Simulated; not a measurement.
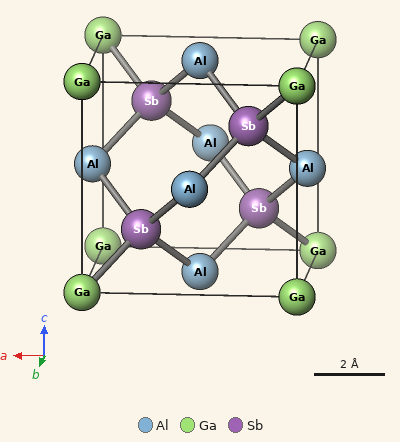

*The structure as given in the input (ball-and-stick view of the cell of the calculation, seen at an oblique angle). An atom can appear more than once, as a periodic image.*

Near neighbours in the periodic cell (some may lie outside the picture): Al has 4 Sb at 2.69 Å; Ga has 4 Sb at 2.70 Å; Sb has 3 Al at 2.69 Å and 1 Ga at 2.70 Å.

**Al3GaSb4: geometry relaxation**

Al3GaSb4 (P-43m, 8 atoms in the cell), computed with DFT PBE, scalar-relativistic, plane waves, PAW, no spin polarisation.

It belongs to a series of runs on one base structure; here: cell and atoms relaxed tightly for response.

Log
```
Engine: dft, x86_64-unknown-linux-gnu
Pseudopotentials: kind: paw
Pseudopotential: Al, paw, valence charge 3, recommended cutoff 420 eV (normal), Al.paw
Pseudopotential: Ga, paw, valence charge 13, recommended cutoff 420 eV (normal), Ga.paw
Pseudopotential: Sb, paw, valence charge 15, recommended cutoff 420 eV (normal), Sb.paw
Functional definition: PBE
  parameter kappa = 0.804
  parameter beta = 0.06672455060314922
  exchange = pbe_x(kappa = kappa, mu = beta*pi^2/3)
  correlation = pbe_c(beta = beta)
Crystal: 8 atoms, lattice volume = 240.956 Å³
Basis set: ecut = 420 eV, 4729 PW (Γ), exchange–correlation on 90×90×90 points (8 copies of the dense FFT grid, shifted against one another)
Bands: 50, of which v1, the nominal top of the filled ones, is band 41 counted from 1 (40 counted from 0)
Symmetry: 24 space group operations
Space group: P-43m (ITA 215), of the structure as read, at distance tolerance 6.2e-5 Å
k-points: 20 of 216 (time reversal used)
Non-local potential: Al, projectors of the file, l = 0: 2, l = 1: 2, l = 2: 1
Non-local potential: Ga, projectors of the file, l = 0: 2, l = 1: 2, l = 2: 3, l = 3: 1
Non-local potential: Sb, projectors of the file, l = 0: 2, l = 1: 2, l = 2: 2, l = 3: 2
PAW form: soft (Blöchl's): semilocal exchange-correlation on the pseudo side does not see the compensation charge
PAW one-centre angular grid: Al, 110 points (default); XC on 64 Gauss nodes
PAW one-centre angular grid: Ga, 590 points (default); XC on 64 Gauss nodes
PAW one-centre angular grid: Sb, 590 points (default); XC on 64 Gauss nodes
Initial density: superposition of atomic densities (neutral atoms: chi_scale 0, normalization atom), corrected by the library's trained network
Initial wavefunctions: pseudopotential atomic-orbital guess
Functional: x = pbe(κ = 0.804, μ = 0.2195149727645171), c = pbe(β = 0.06672455060314922)
SCF iter   1: F=—  HF=-31334.841176 eV  |F-HF|=—  |Δ(HF+E_count)|=         —  Δρ=1.65e-3  dr2=1.40e-2  ethr=1.77e-3  ⟨swp⟩=5.0  Hψ=3349  notcnv=0  defer=107
preconditioner: auto → Resta (q_TF=auto, 2.280 Å⁻¹)  ε∞=3.5  [insulator: Δε(μ)=0.397 eV  Ē_g=9.822 eV  n_scr=56 (ndim 8)  ℏωp=15.5 eV  f_vac=0.034  ε∞_Penn≈3.5]
SCF iter   2: F=—  HF=-31334.835717 eV  |F-HF|=—  |Δ(HF+E_count)|=   5.46e-3  Δρ=9.71e-4  dr2=5.18e-3  ethr=1.71e-5  ⟨swp⟩=2.3  Hψ=1634  notcnv=0  defer=134
SCF iter   3: F=—  HF=-31334.835940 eV  |F-HF|=—  |Δ(HF+E_count)|=   2.23e-4  Δρ=5.75e-4  dr2=6.03e-4  ethr=6.32e-6  ⟨swp⟩=2.9  Hψ=1417  notcnv=0  defer=134
SCF iter   4: F=—  HF=-31334.835556 eV  |F-HF|=—  |Δ(HF+E_count)|=   3.84e-4  Δρ=1.88e-4  dr2=1.45e-4  ethr=7.36e-7  ⟨swp⟩=2.0  Hψ=1372  notcnv=0  defer=134
SCF iter   5: F=—  HF=-31334.835649 eV  |F-HF|=—  |Δ(HF+E_count)|=   9.31e-5  Δρ=9.65e-5  dr2=3.56e-5  ethr=1.77e-7  ⟨swp⟩=2.0  Hψ=1743  notcnv=0  defer=90
SCF iter   6: F=—  HF=-31334.835612 eV  |F-HF|=—  |Δ(HF+E_count)|=   3.76e-5  Δρ=3.76e-5  dr2=3.31e-6  ethr=4.34e-8  ⟨swp⟩=2.0  Hψ=1343  notcnv=0  defer=80
SCF iter   7: F=—  HF=-31334.835616 eV  |F-HF|=—  |Δ(HF+E_count)|=   4.62e-6  Δρ=7.55e-6  dr2=1.58e-7  ethr=4.03e-9  ⟨swp⟩=2.0  Hψ=1743  notcnv=0  defer=81
SCF iter   8: F=-31334.835617 eV  HF=-31334.835617 eV  |F-HF|=9.86e-9  |Δ(HF+E_count)|=   3.20e-7  Δρ=1.54e-6  dr2=8.45e-9  ethr=1.22e-10  ⟨swp⟩=13.9  Hψ=4909  notcnv=0
SCF 1 converged in 8 iterations: F = -31334.835617 eV  dr2 = 8.45e-9
  greatest PAW one-centre occupation: 0.995 electrons in one spin orbital (limit 2), on the Sb atom at site 4 (counted from 0), in its partial waves of l = 2
relax step   1: F+E_penalty+E_count = -31334.83561677 eV  Δ(F+E_penalty+E_count) = +0.000e0 eV  max|allowed force component| = 3.712e-4 eV/Å  Δτ_max = 0.0000 Å  P = -0.000 GPa  Ω = 240.956 Å³  (8 SCF iters, dr2 threshold 1.00e-7 eV, accepted)
Initial density: handed on by an earlier stage of this run
Initial wavefunctions: pseudopotential atomic-orbital guess (no wavefunctions were taken with the density)
iter 1 solved again at ethr=3.06e-7 eV; its pass at ethr=3.10e-3 eV (dr2=2.51e-4 eV) is discarded
SCF iter   1: F=—  HF=-31334.835671 eV  |F-HF|=—  |Δ(HF+E_count)|=         —  Δρ=2.14e-6  dr2=1.40e-8  ethr=3.06e-7  ⟨swp⟩=3.1  Hψ=5816  notcnv=0  defer=129
eigensolver tolerance schedule: the retry pair's looser diagonalisation over-reported the residual by 17992.53 of it (diagonalisation noise at an unbounded share of the residual, at the tolerance the schedule requests for it); recorded, not acted on — ethr = c·dr2/N_el stays at c = 1.0e-1
preconditioner: auto → Resta (q_TF=auto, 2.280 Å⁻¹)  ε∞=3.5  [insulator: Δε(μ)=0.407 eV  Ē_g=9.829 eV  n_scr=56 (ndim 8)  ℏωp=15.5 eV  f_vac=0.028  ε∞_Penn≈3.5]
SCF iter   2: F=—  HF=-31334.835617 eV  |F-HF|=—  |Δ(HF+E_count)|=   5.38e-5  Δρ=9.35e-7  dr2=3.57e-9  ethr=1.70e-11  ⟨swp⟩=4.7  Hψ=2663  notcnv=0  defer=106
SCF iter   3: F=—  HF=-31334.835617 eV  |F-HF|=—  |Δ(HF+E_count)|=   3.85e-9  Δρ=5.95e-7  dr2=1.59e-9  ethr=4.35e-12  ⟨swp⟩=2.1  Hψ=1140  notcnv=0  defer=106
SCF iter   4: F=—  HF=-31334.835617 eV  |F-HF|=—  |Δ(HF+E_count)|=   3.96e-9  Δρ=1.61e-7  dr2=1.01e-10  ethr=1.94e-12  ⟨swp⟩=2.0  Hψ=1247  notcnv=0  defer=106
SCF iter   5: F=—  HF=-31334.835617 eV  |F-HF|=—  |Δ(HF+E_count)|=  1.13e-10  Δρ=1.06e-7  dr2=3.04e-11  ethr=1.00e-12  ⟨swp⟩=1.9  Hψ=1025  notcnv=0  defer=106
SCF iter   6: F=-31334.835617 eV  HF=-31334.835617 eV  |F-HF|=7.28e-12  |Δ(HF+E_count)|=    0.00e0  Δρ=3.00e-8  dr2=2.40e-12  ethr=1.00e-12  ⟨swp⟩=13.9  Hψ=5991  notcnv=0
SCF 2 converged in 6 iterations: F = -31334.835617 eV  dr2 = 2.40e-12
relax step   2: F+E_penalty+E_count = -31334.83561677 eV  Δ(F+E_penalty+E_count) = -5.060e-9 eV  max|allowed force component| = 3.691e-4 eV/Å  Δτ_max = 0.0000 Å  P = -0.000 GPa  Ω = 240.956 Å³  stress off target by 2.59e-4 GPa  SCF on the basis re-selected at this cell (its energy is not comparable with the rows above)  (6 SCF iters)
```

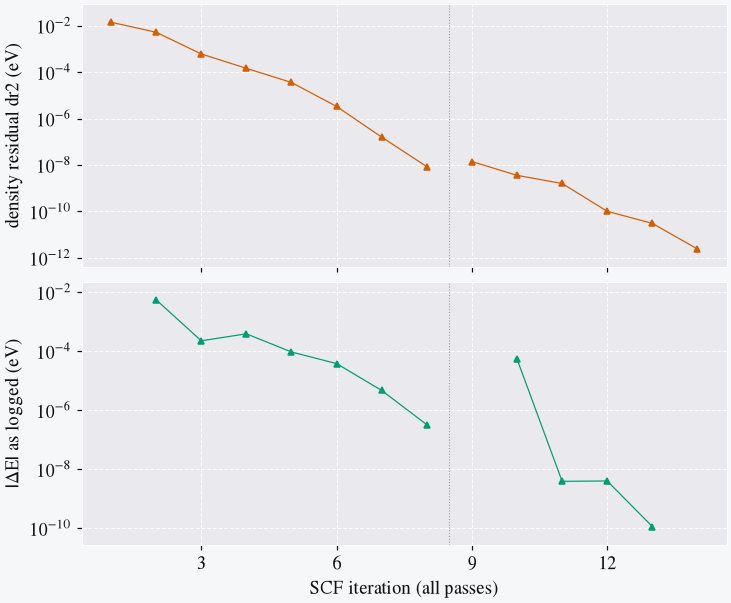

*Convergence of the self-consistent field: density residual dr2 and size of the energy change against the SCF iteration. The dotted lines part the SCF passes of the relaxation: geometry steps, rejected trials and re-solves on a re-selected basis.*

The passes take 8 and 6 iterations.

```
basis re-selected at this cell: Δ(F+E_penalty+E_count) = -5.060e-9 eV, ΔP = +0.000 GPa vs the last step (what re-selecting the basis moved, of the pressure what is left beyond the Pulay correction that the steps carried, after the strain that the cell walked since its last selection, with what the two solves' SCF thresholds leave and, on support functions, any second-order correction that the steps lacked; it is no measure of the basis error at this ecutwfc). This SCF's stress stands 2.59e-4 GPa from its target on what of the cell is left free (relax.cell.stress_tol is 1.00e-2 GPa) and its largest allowed force component is 3.69e-4 eV/Å (relax.f_tol is 1.00e-3 eV/Å): within both
SCF converged after 6 iterations
Free energy (F): -31334.835617 eV
Harris-Foulkes:  -31334.835617 eV  (|F-HF|=7.28e-12)
Internal energy: -31334.835617 eV  (E = F + TS)
E sigma→0 (E₀):  -31334.835617 eV
Fermi energy:    6.099148 eV
--- Per-component energies (eV) ---
  E_band       = -918.502456
  E_kinetic    = 1008.494519
  E_local      = -10281.974731  (includes V_loc(G=0)·N_el)
  E_nonlocal   = 1909.392591
  E_hartree    = 4691.168592
  E_xc         = -737.954633
  E_vxc        = -524.628322  (∫ρ·V_xc dr)
  E_paw        = -21698.867096  (= ΣΔE_a)
  E_vpaw       = -2412.123668  (= ΣTr[D̂ρ^β])
  E_aug_tail   = -0.000125  (compensation charges beyond the density's cutoff)
  E_ewald      = -6225.094734
  E_smearing   = -0.000000  (= −TS)
  E_closure    = 0.000000  (closes the sum)
  Σ components = -31334.835617   (vs F -31334.835617, Δ=0.00e0)
--- Forces (eV/Å), atoms counted from 1 ---
  atom   1  Al    -0.00000000    -0.00000000    -0.00000000
  atom   2  Al    -0.00000000    -0.00000000    -0.00000000
  atom   3  Al    -0.00000000     0.00000000     0.00000000
  atom   4  Ga    -0.00000000     0.00000000     0.00000000
  atom   5  Sb     0.00036912     0.00036912    -0.00036912
  atom   6  Sb     0.00036912    -0.00036912     0.00036912
  atom   7  Sb    -0.00036912     0.00036912     0.00036912
  atom   8  Sb    -0.00036912    -0.00036912    -0.00036912
  max |Σ_I F_I| component: 4.16e-17 eV/Å
--- Stress (GPa, compression-positive) ---
       -0.000259      -0.000000       0.000000
        0.000000      -0.000259      -0.000000
        0.000000      -0.000000      -0.000259
  P = ⅓ Tr σ = -0.0003 GPa (-0.003 kbar)
--- Band table (eV; the first three rows and the last of 20) ---
  k-point 0: bands = ["-22.1925", "-22.1874", "-22.1874", "-22.1874", "-22.1807", "-22.1807", "-22.1774", "-22.1774", "-22.1774", "-22.1743", "-22.1743", "-22.1743", "-22.1597", "-22.1597", "-22.1597", "-22.1594", "-22.1594", "-22.1561", "-22.1561", "-22.1561", "-8.6070", "-8.6070", "-8.6070", "-8.5694", "-8.5694", "-4.5562", "-2.5943", "-2.5943", "-2.5943", "-0.0299", "0.6750", "0.6750", "3.9306", "3.9306", "3.9306", "3.9455", "3.9455", "3.9455", "6.0991", "6.0991", "6.0991", "6.7183", "7.3887", "7.4212", "7.4212", "7.4212", "7.6242", "7.6242", "9.1228", "9.1228"]
  k-point 1: bands = ["-22.1921", "-22.1877", "-22.1873", "-22.1873", "-22.1805", "-22.1803", "-22.1776", "-22.1773", "-22.1773", "-22.1747", "-22.1745", "-22.1745", "-22.1598", "-22.1596", "-22.1596", "-22.1594", "-22.1592", "-22.1564", "-22.1563", "-22.1563", "-8.6071", "-8.6071", "-8.6071", "-8.5694", "-8.5693", "-4.4730", "-2.8348", "-2.5873", "-2.5873", "0.0953", "0.7190", "0.9434", "3.7091", "3.7178", "3.7900", "3.7900", "4.0294", "4.0294", "5.1523", "5.8284", "5.8284", "7.1660", "7.6131", "7.8364", "7.8364", "7.9140", "8.0695", "8.0799", "8.8944", "9.5154"]
  k-point 2: bands = ["-22.1912", "-22.1886", "-22.1871", "-22.1871", "-22.1799", "-22.1792", "-22.1782", "-22.1771", "-22.1771", "-22.1758", "-22.1748", "-22.1748", "-22.1598", "-22.1595", "-22.1592", "-22.1592", "-22.1587", "-22.1570", "-22.1567", "-22.1567", "-8.6072", "-8.6072", "-8.6072", "-8.5694", "-8.5692", "-4.2290", "-3.3297", "-2.5732", "-2.5732", "0.2527", "0.8173", "1.7039", "3.3162", "3.3451", "3.5423", "3.5423", "3.9338", "4.2979", "4.2979", "5.2763", "5.2763", "7.3747", "8.1597", "8.3475", "8.8798", "8.8870", "8.8870", "9.1586", "9.1937", "10.4160"]
  k-point 19: bands = ["-22.1895", "-22.1881", "-22.1881", "-22.1881", "-22.1785", "-22.1785", "-22.1785", "-22.1785", "-22.1785", "-22.1750", "-22.1750", "-22.1750", "-22.1598", "-22.1598", "-22.1598", "-22.1579", "-22.1579", "-22.1579", "-22.1564", "-22.1564", "-8.6079", "-8.6079", "-8.6079", "-8.5689", "-8.5689", "-3.3427", "-3.1525", "-3.1525", "-3.1525", "0.2080", "0.7869", "0.7869", "0.7869", "5.1502", "5.1502", "5.1502", "5.1784", "5.1784", "5.2261", "5.2261", "5.2261", "6.5063", "7.3185", "7.3185", "7.3185", "9.7604", "9.7604", "9.7604", "9.8215", "9.8215"]
--- Relaxed structure (1 steps of the walk, 1 accepted, 1 SCFs on fresh bases) ---
  F+E_penalty+E_count = -31334.83561677 eV   max|allowed force component| = 3.691e-4 eV/Å   (the final SCF, on the basis selected at the relaxed cell)
  cell:  # Å, volume = 240.9556 Å³
    - [6.2227020962, 0.0, 0.0]
    - [0.0, 6.2227020962, 0.0]
    - [0.0, 0.0, 6.2227020962]
  atoms:
    - { symbol: Al, position: [0.5, 0.5, 0.0] }
    - { symbol: Al, position: [0.5, 0.0, 0.5] }
    - { symbol: Al, position: [0.0, 0.5, 0.5] }
    - { symbol: Ga, position: [0.0, 0.0, 0.0] }
    - { symbol: Sb, position: [0.7499140483, 0.7499140483, 0.2500859517] }
    - { symbol: Sb, position: [0.7499140483, 0.2500859517, 0.7499140483] }
    - { symbol: Sb, position: [0.2500859517, 0.7499140483, 0.7499140483] }
    - { symbol: Sb, position: [0.2500859517, 0.2500859517, 0.2500859517] }
```

Trajectory as extended XYZ (Å, eV, eV/Å), 2 frames, from step=1 to step=2
```
8
Lattice="6.2227 0.0000 0.0000 0.0000 6.2227 0.0000 0.0000 0.0000 6.2227" Properties=species:S:1:pos:R:3:forces:R:3 step=1 energy=-31334.83562 pressure_GPa=-0.00
Al    3.1114    3.1114    0.0000    0.0000   0.0000   0.0000
Al    3.1114    0.0000    3.1114    0.0000   0.0000   0.0000
Al    0.0000    3.1114    3.1114    0.0000   0.0000   0.0000
Ga    0.0000    0.0000    0.0000    0.0000   0.0000   0.0000
Sb    4.6665    4.6665    1.5562    0.0004   0.0004  -0.0004
Sb    4.6665    1.5562    4.6665    0.0004  -0.0004   0.0004
Sb    1.5562    4.6665    4.6665   -0.0004   0.0004   0.0004
Sb    1.5562    1.5562    1.5562   -0.0004  -0.0004  -0.0004
8
Lattice="6.2227 0.0000 0.0000 0.0000 6.2227 0.0000 0.0000 0.0000 6.2227" Properties=species:S:1:pos:R:3:forces:R:3 step=2 energy=-31334.83562 pressure_GPa=-0.00
Al    3.1114    3.1114    0.0000    0.0000   0.0000   0.0000
Al    3.1114    0.0000    3.1114    0.0000   0.0000   0.0000
Al    0.0000    3.1114    3.1114    0.0000   0.0000   0.0000
Ga    0.0000    0.0000    0.0000    0.0000   0.0000   0.0000
Sb    4.6665    4.6665    1.5562    0.0004   0.0004  -0.0004
Sb    4.6665    1.5562    4.6665    0.0004  -0.0004   0.0004
Sb    1.5562    4.6665    4.6665   -0.0004   0.0004   0.0004
Sb    1.5562    1.5562    1.5562   -0.0004  -0.0004  -0.0004
```

This output came from the following input.

Input
```yaml
crystal:
  lattice:
    - [6.2227020962, 0.0, 0.0]
    - [0.0, 6.2227020962, 0.0]
    - [0.0, 0.0, 6.2227020962]
  atoms:
    - { symbol: Al, position: [0.5, 0.5, 0.0] }
    - { symbol: Al, position: [0.5, 0.0, 0.5] }
    - { symbol: Al, position: [0.0, 0.5, 0.5] }
    - { symbol: Ga, position: [0.0, 0.0, 0.0] }
    - { symbol: Sb, position: [0.7499140483, 0.7499140483, 0.2500859517] }
    - { symbol: Sb, position: [0.7499140483, 0.2500859517, 0.7499140483] }
    - { symbol: Sb, position: [0.2500859517, 0.7499140483, 0.7499140483] }
    - { symbol: Sb, position: [0.2500859517, 0.2500859517, 0.2500859517] }
basis:
  ecutwfc: 420
kpoints:
  mp_grid: { grid: [6, 6, 6] }
hamiltonian:
  xc: pbe
scf:
  occupations: { method: fixed }
output:
  forces: true
  stress: true
  eigenvalues: true
relax:
  adjacent_minimum: "off"
  f_tol: 0.001
  max_steps: 60
  cell: { stress_tol: 0.01 }
```

Run as:
```bash
dft run input.yaml --threads 4 --pin off --max-ram 12288MiB --backend cpu --events-out ev --progress --plain --runs-dir out
```

Results in brief

- outcome: converged
- space group (tolerance 0.01 Å): P-43m (215)
- electrons treated: 82
- free energy: −31334.8356 eV
- Fermi energy: 6.099 eV
- gap on the k-point mesh: 0.41 eV
- pressure: 0.00 GPa
- final volume: 240.96 Å³
- largest force (length of the vector) at the end: 0.001 eV/Å
- final cell: a = 6.223 Å, b = 6.223 Å, c = 6.223 Å, α = 90.00°, β = 90.00°, γ = 90.00°
- hardware: 4 threads of Intel Xeon @ 2.50GHz (Skylake/Cascade Lake), 189 GiB of memory available, shared host
- wall time: 21 s (CPU time 77 s)
- peak memory: 0.71 GiB
